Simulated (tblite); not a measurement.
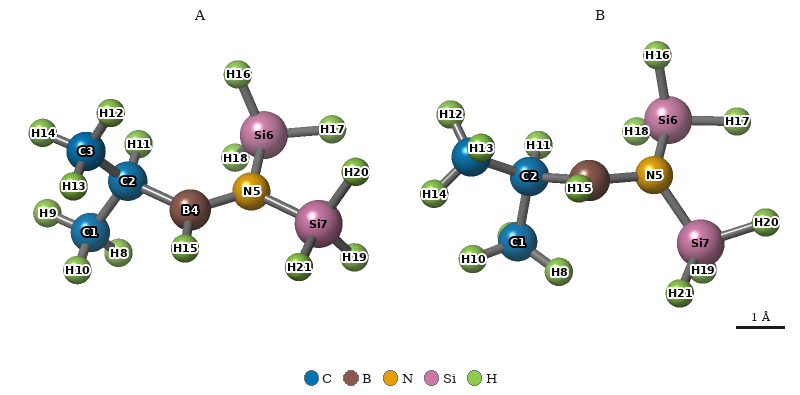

Two geometries of C3H14BNSi2, drawn at one scale. One is the start of a relaxation, the other its converged end. The picture is a ball-and-stick view, seen at a tilt.

All numbers below come from GFN2-xTB geometry optimisation, gas phase (tblite 0.8.0). 

> Which geometry has the lower energy?

Structure A is the relaxed one. Over 194 geometry steps the energy falls by 1.038 eV. The atom that moves furthest after the best rigid fit is H12 (1.74 Å). Largest moves by element: H 1.74 Å, Si 0.77 Å, B 0.74 Å, C 0.69 Å, N 0.44 Å. Near-neighbour distances that change, for instance: B4–N5 1.474 → 1.409 Å, C1–H10 1.120 → 1.088 Å, C1–C2 1.503 → 1.534 Å, Si6–H16 1.493 → 1.465 Å. Bond angles that change, for instance: N5–Si6–H18 116.1° → 109.1°, H16–Si6–H17 103.8° → 109.5°, N5–Si7–H21 114.7° → 109.1°. Among other motions, groups turn about C2–C3 by about 60°, C1–C2 by about 50°, C2–B4 by about 30°. The run took 2.6 s on 1 thread of Arm Neoverse N1, on a shared host.
